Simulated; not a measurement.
## Single-point calculation, with input and output: La8InGa7O24 (part 1 of 2)

System: La8InGa7O24 (defect cell, 40 atoms in the cell).
Method: DFT, HSE06, PAW, plane waves (unnamed code).

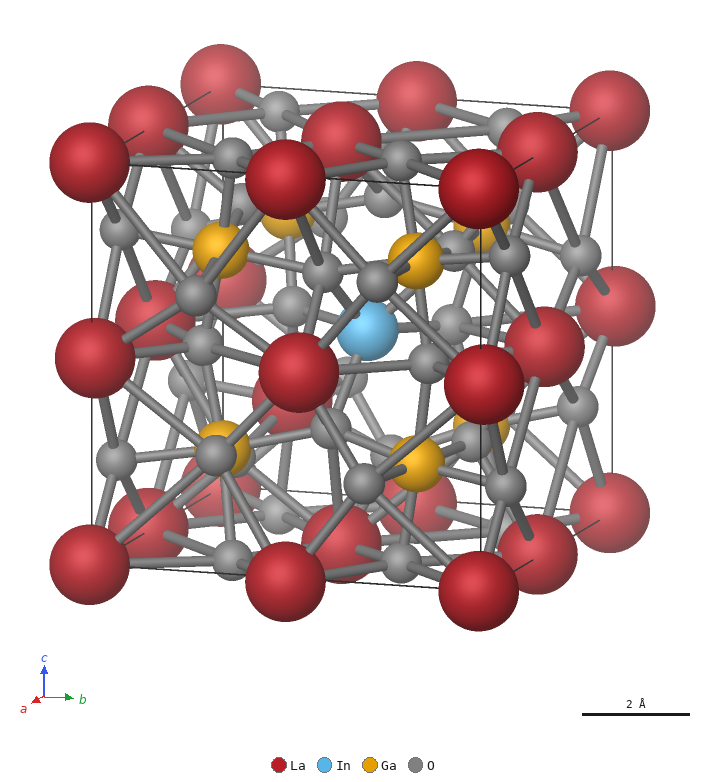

**Figure 1.** The structure as given in the input (ball-and-stick view of the cell of the calculation, seen slightly off an axis).

## The input
```yaml
crystal:
  lattice:
    - [7.729308, 0.000000, 0.000000]
    - [0.000000, 7.729308, 0.000000]
    - [0.000000, 0.000000, 7.729308]
  atoms:
    - { symbol: La, position: [0.000689, 0.994478, 0.999397] }
    - { symbol: La, position: [0.973801, 0.999548, 0.508290] }
    - { symbol: La, position: [0.019435, 0.504207, 0.994177] }
    - { symbol: La, position: [0.962551, 0.519577, 0.504288] }
    - { symbol: La, position: [0.509179, 0.979864, 0.994112] }
    - { symbol: La, position: [0.496804, 0.993795, 0.508839] }
    - { symbol: La, position: [0.518549, 0.479176, 0.989618] }
    - { symbol: La, position: [0.253512, 0.263368, 0.280798] }
    - { symbol: In, position: [0.502201, 0.540250, 0.522420] }
    - { symbol: Ga, position: [0.258159, 0.253571, 0.750830] }
    - { symbol: Ga, position: [0.249599, 0.748672, 0.249721] }
    - { symbol: Ga, position: [0.248001, 0.749106, 0.746275] }
    - { symbol: Ga, position: [0.742915, 0.249738, 0.254652] }
    - { symbol: Ga, position: [0.750189, 0.247572, 0.749201] }
    - { symbol: Ga, position: [0.741234, 0.747474, 0.249381] }
    - { symbol: Ga, position: [0.748071, 0.748759, 0.755486] }
    - { symbol: O, position: [0.203622, 0.212498, 0.985288] }
    - { symbol: O, position: [0.370929, 0.304394, 0.539253] }
    - { symbol: O, position: [0.247370, 0.813276, 0.991238] }
    - { symbol: O, position: [0.257514, 0.674446, 0.495907] }
    - { symbol: O, position: [0.802049, 0.294453, 0.991662] }
    - { symbol: O, position: [0.723804, 0.192896, 0.504054] }
    - { symbol: O, position: [0.736707, 0.706085, 0.999703] }
    - { symbol: O, position: [0.754303, 0.782583, 0.503940] }
    - { symbol: O, position: [0.970183, 0.309098, 0.285595] }
    - { symbol: O, position: [0.007329, 0.270000, 0.687562] }
    - { symbol: O, position: [0.989133, 0.696421, 0.244293] }
    - { symbol: O, position: [0.996855, 0.732895, 0.750226] }
    - { symbol: O, position: [0.520734, 0.206607, 0.187398] }
    - { symbol: O, position: [0.509372, 0.221259, 0.816325] }
    - { symbol: O, position: [0.497533, 0.807872, 0.261170] }
    - { symbol: O, position: [0.499494, 0.762467, 0.732414] }
    - { symbol: O, position: [0.196024, 0.977830, 0.299894] }
    - { symbol: O, position: [0.236918, 0.999297, 0.685357] }
    - { symbol: O, position: [0.281959, 0.526793, 0.167204] }
    - { symbol: O, position: [0.267068, 0.505209, 0.803582] }
    - { symbol: O, position: [0.794986, 0.995060, 0.219890] }
    - { symbol: O, position: [0.769943, 0.995945, 0.787777] }
    - { symbol: O, position: [0.673799, 0.504352, 0.307582] }
    - { symbol: O, position: [0.713110, 0.497246, 0.703534] }
  symmetry: { detect: false }
kpoints:
  mp_grid: { grid: [1, 1, 1], shift: [0.25, 0.25, 0.25] }
hamiltonian:
  xc: hse06
scf:
  occupations: { method: fermi_dirac, width: 0.01 }
output:
  forces: true
  eigenvalues: true
  populations: true
  eigenstates: { kpoints: [[0.25, 0.25, 0.25]], e_range: [-6.0, 6.0], localisation: true }
  write_density: true
  write_potential: true
  elf: true
  volumetric_format: npy
```

Run on 8 threads of Intel Xeon, 14 GiB of memory available, shared host.

Launched with:
```bash
dft run in.yaml --threads 8 --pin off --max-ram 13300MiB --runs-dir r --events-out ev --progress --plain
```

## Log
```
La: projections on atomic orbitals take those of the free atom [Kr 4d10] 4f0 5s2 5p6 5d1 6s2, of charge +0.00 (hamiltonian.pseudopotentials.projection_atoms); the dataset's partial waves leave at most 1.9e-5 of an orbital's norm unspanned inside its sphere
Pseudopotentials: kind: paw
Functional definition: HSE06
  parameter a = 0.25
  parameter omega = 0.11/bohr
  exchange = pbe_x - a*pbe_x_sr(omega) + a*exact_x_sr(omega)
  correlation = pbe_c
Crystal: 40 atoms, lattice volume = 461.766 Å³
Basis set: ecut = 420 eV, 9045 PW (Γ), exchange–correlation on 108×108×108 points (8 copies of the dense FFT grid, shifted against one another)
Bands: 208, of which v1, the nominal top of the filled ones, is band 168 counted from 1 (167 counted from 0)
Symmetry: 1 space group operations
k-points: 1
Non-local potential: La, projectors of the file, l = 0: 3, l = 1: 2, l = 2: 2, l = 3: 3
Non-local potential: In, projectors of the file, l = 0: 2, l = 1: 2, l = 2: 2, l = 3: 2
Non-local potential: Ga, projectors of the file, l = 0: 2, l = 1: 2, l = 2: 3, l = 3: 1
Non-local potential: O, projectors of the file, l = 0: 2, l = 1: 2, l = 2: 1
PAW form: soft (Blöchl's): semilocal exchange-correlation on the pseudo side does not see the compensation charge
PAW frozen core: La, regenerated for the run's functional, and the local potential with it (the file was generated under x = pbe(κ = 0.804, μ = 0.2195149727645171), c = pbe(β = 0.06672455060314922))
PAW frozen core: In, regenerated for the run's functional, and the local potential with it (the file was generated under x = pbe(κ = 0.804, μ = 0.2195149727645171), c = pbe(β = 0.06672455060314922))
PAW frozen core: Ga, regenerated for the run's functional, and the local potential with it (the file was generated under x = pbe(κ = 0.804, μ = 0.2195149727645171), c = pbe(β = 0.06672455060314922))
PAW frozen core: O, regenerated for the run's functional, and the local potential with it (the file was generated under x = pbe(κ = 0.804, μ = 0.2195149727645171), c = pbe(β = 0.06672455060314922))
PAW one-centre angular grid: La, 590 points (default); XC on 64 Gauss nodes
PAW one-centre angular grid: In, 590 points (default); XC on 64 Gauss nodes
PAW one-centre angular grid: Ga, 590 points (default); XC on 64 Gauss nodes
PAW one-centre angular grid: O, 110 points (default); XC on 96 Gauss nodes
Initial density: superposition of atomic densities (neutral atoms: chi_scale 0, normalization atom), corrected by the library's trained network
Initial wavefunctions: pseudopotential atomic-orbital guess
Functional: x = pbe(κ = 0.804, μ = 0.2195149727645171), c = pbe(β = 0.06672455060314922), warm-up for x = pbe(κ = 0.804, μ = 0.2195149727645171) + 0.25 (exact − pbe) at short range (hse, ω = 0.20786987370883472 Å⁻¹), c = pbe(β = 0.06672455060314922); HSE06 as pw.x's `hse` composes it (authors' and Libxc's form: `xc: wpbeh`)
SCF iter   1: F=—  HF=-95738.299992 eV  |F-HF|=—  |Δ(HF+E_count)|=         —  Δρ=3.62e-3  dr2=9.80e-2  ethr=1.77e-3  ⟨swp⟩=5.0  Hψ=934  notcnv=0
preconditioner: auto → none  [insulator: Δε(μ)=3.776 eV  Ē_g=14.818 eV  σ=0.010 eV  W_gap=1.00  n_scr=146 (ndim 8)  ℏωp=31.7 eV  f_vac=0.000  D(μ)=0.00/eV (n_scr^D=0)]
SCF iter   2: F=—  HF=-95738.327381 eV  |F-HF|=—  |Δ(HF+E_count)|=   2.74e-2  Δρ=3.72e-3  dr2=9.52e-2  ethr=2.92e-5  ⟨swp⟩=8.0  Hψ=833  notcnv=0
iter 3 solved again at ethr=9.22e-7 eV; its pass at ethr=2.83e-5 eV (dr2=3.10e-3 eV) is discarded
SCF iter   3: F=—  HF=-95738.307817 eV  |F-HF|=—  |Δ(HF+E_count)|=   1.96e-2  Δρ=1.29e-3  dr2=3.10e-3  ethr=9.22e-7  ⟨swp⟩=16.0  Hψ=1153  notcnv=0  defer=1
SCF iter   4: F=-95738.309488 eV  HF=-95738.309690 eV  |F-HF|=2.02e-4  |Δ(HF+E_count)|=   1.87e-3  Δρ=5.59e-4  dr2=8.22e-4  ethr=9.22e-7  ⟨swp⟩=9.0  Hψ=634  notcnv=0  defer=3
SCF 1 stopped early in 4 iterations: F = -95738.309488 eV  dr2 = 8.22e-4
  greatest PAW one-centre occupation: 0.998 electrons in one spin orbital (limit 2), on the Ga atom at site 15 (counted from 0), in its partial waves of l = 2
Initial density: handed on by an earlier stage of this run
Initial wavefunctions: those handed on with the density
Functional: x = pbe(κ = 0.804, μ = 0.2195149727645171) + 0.25 (exact − pbe) at short range (hse, ω = 0.20786987370883472 Å⁻¹), c = pbe(β = 0.06672455060314922); HSE06 as pw.x's `hse` composes it (authors' and Libxc's form: `xc: wpbeh`)
Exchange kernel: α = 0.2500, screened, ω = 0.2079 Å⁻¹, Wigner–Seitz truncation, v(0) = 756.4176 eV·Å³, q-mesh 1×1×1, nearest image of the exchange supercell L = 7.73 Å, pair-density grid 40×40×40, without the augmentation charges, whose exchange is taken in its separable form (sized by the pseudopotential files, 54×54×54 at the most)
Frozen-core exchange: fock
SCF iter   1: F=—  HF=-95780.131477 eV  |F-HF|=—  |Δ(HF+E_count)|=         —  Δρ=1.41e-2  dr2=9.86e-1  ethr=2.45e-6  ⟨swp⟩=16.0  Hψ=1478  notcnv=0
preconditioner: auto → none  [insulator: Δε(μ)=5.633 eV  Ē_g=18.967 eV  σ=0.010 eV  W_gap=1.00  n_scr=146 (ndim 8)  ℏωp=31.7 eV  f_vac=0.000  D(μ)=0.00/eV (n_scr^D=0)]
SCF iter   2: F=—  HF=-95779.777010 eV  |F-HF|=—  |Δ(HF+E_count)|=   3.54e-1  Δρ=7.74e-3  dr2=1.46e-1  ethr=2.45e-6  ⟨swp⟩=7.0  Hψ=1029  notcnv=0  defer=39
SCF iter   3: F=—  HF=-95779.968076 eV  |F-HF|=—  |Δ(HF+E_count)|=   1.91e-1  Δρ=3.98e-3  dr2=4.71e-2  ethr=2.45e-6  ⟨swp⟩=6.0  Hψ=969  notcnv=0  defer=39
SCF iter   4: F=—  HF=-95779.955286 eV  |F-HF|=—  |Δ(HF+E_count)|=   1.28e-2  Δρ=1.60e-3  dr2=6.09e-3  ethr=2.45e-6  ⟨swp⟩=6.0  Hψ=766  notcnv=0
SCF iter   5: F=—  HF=-95779.954753 eV  |F-HF|=—  |Δ(HF+E_count)|=   5.33e-4  Δρ=3.22e-4  dr2=2.14e-3  ethr=1.27e-6  ⟨swp⟩=5.0  Hψ=520  notcnv=0
SCF iter   6: F=—  HF=-95779.968280 eV  |F-HF|=—  |Δ(HF+E_count)|=   1.35e-2  Δρ=1.09e-3  dr2=4.88e-3  ethr=1.65e-7  ⟨swp⟩=8.0  Hψ=1024  notcnv=0  defer=23
SCF iter   7: F=—  HF=-95779.966828 eV  |F-HF|=—  |Δ(HF+E_count)|=   1.45e-3  Δρ=1.83e-4  dr2=2.10e-4  ethr=1.65e-7  ⟨swp⟩=5.0  Hψ=772  notcnv=0
SCF iter   8: F=-95779.966767 eV  HF=-95779.966778 eV  |F-HF|=1.10e-5  |Δ(HF+E_count)|=   5.03e-5  Δρ=5.92e-5  dr2=6.22e-5  ethr=4.86e-8  ⟨swp⟩=4.0  Hψ=520  notcnv=0
SCF 2 stopped early in 8 iterations: F = -95779.966767 eV  dr2 = 6.22e-5
  Residual-converged pass: ⟨swp⟩=4.0  Hψ=708  notcnv=0  max |occ|·‖R‖ = 2.8e-6 eV (tolerance 6.7e-6 eV)  dr2=6.21e-5  dr2_onsite=1.76e-6  max |Δocc| = 0.0e0
hybrid outer 1: dexx = +2.538e-1 eV, tail = 1.03e-3 eV
SCF iter   1: F=—  HF=-95779.954636 eV  |F-HF|=—  |Δ(HF+E_count)|=         —  Δρ=8.12e-5  dr2=4.44e-5  ethr=1.53e-6  ⟨swp⟩=10.0  Hψ=667  notcnv=0
preconditioner: auto → none  [insulator: Δε(μ)=5.567 eV  Ē_g=17.467 eV  σ=0.010 eV  W_gap=1.00  n_scr=146 (ndim 8)  ℏωp=31.0 eV  f_vac=0.000  D(μ)=0.00/eV (n_scr^D=0)]
SCF iter   2: F=—  HF=-95779.954637 eV  |F-HF|=—  |Δ(HF+E_count)|=   1.63e-6  Δρ=2.51e-5  dr2=3.55e-6  ethr=1.10e-8  ⟨swp⟩=4.0  Hψ=647  notcnv=0
SCF iter   3: F=—  HF=-95779.954653 eV  |F-HF|=—  |Δ(HF+E_count)|=   1.52e-5  Δρ=1.88e-5  dr2=1.00e-6  ethr=5.48e-10  ⟨swp⟩=7.0  Hψ=830  notcnv=0
SCF iter   4: F=—  HF=-95779.954653 eV  |F-HF|=—  |Δ(HF+E_count)|=   1.55e-7  Δρ=8.52e-6  dr2=1.92e-7  ethr=2.80e-10  ⟨swp⟩=4.0  Hψ=454  notcnv=0
SCF iter   5: F=—  HF=-95779.954653 eV  |F-HF|=—  |Δ(HF+E_count)|=   2.00e-8  Δρ=3.98e-6  dr2=8.93e-8  ethr=4.01e-11  ⟨swp⟩=4.0  Hψ=514  notcnv=0
SCF iter   6: F=-95779.954653 eV  HF=-95779.954653 eV  |F-HF|=2.97e-8  |Δ(HF+E_count)|=   2.75e-7  Δρ=2.68e-6  dr2=3.41e-8  ethr=1.84e-11  ⟨swp⟩=8.0  Hψ=806  notcnv=0
SCF 3 converged in 6 iterations: F = -95779.954653 eV  dr2 = 3.41e-8
  Residual-converged pass: ⟨swp⟩=3.0  Hψ=403  notcnv=0  max |occ|·‖R‖ = 1.7e-6 eV (tolerance 2.0e-6 eV)  dr2=3.41e-8  dr2_onsite=1.81e-9  max |Δocc| = 0.0e0
hybrid outer 2: dexx = +1.504e-5 eV, tail = 3.19e-7 eV, Δε = 3.69e-3 eV (about 9.66e-5 eV left of the loop's levels), ΔF = 7.90e-3 eV/Å (tail 1.56e-3)
SCF iter   1: F=—  HF=-95779.954650 eV  |F-HF|=—  |Δ(HF+E_count)|=         —  Δρ=2.96e-6  dr2=3.76e-8  ethr=4.74e-10  ⟨swp⟩=12.0  Hψ=780  notcnv=0
preconditioner: auto → none  [insulator: Δε(μ)=5.568 eV  Ē_g=17.461 eV  σ=0.010 eV  W_gap=1.00  n_scr=146 (ndim 8)  ℏωp=31.0 eV  f_vac=0.000  D(μ)=0.00/eV (n_scr^D=0)]
SCF iter   2: F=-95779.954650 eV  HF=-95779.954650 eV  |F-HF|=1.24e-9  |Δ(HF+E_count)|=   9.23e-9  Δρ=6.42e-7  dr2=2.95e-9  ethr=1.06e-11  ⟨swp⟩=4.0  Hψ=484  notcnv=0
SCF 4 converged in 2 iterations: F = -95779.954650 eV  dr2 = 2.95e-9
  Residual-converged pass: ⟨swp⟩=3.0  Hψ=378  notcnv=0  max |occ|·‖R‖ = 3.5e-6 eV (tolerance 3.7e-6 eV)  dr2=3.04e-9  dr2_onsite=1.50e-10  max |Δocc| = 0.0e0
```
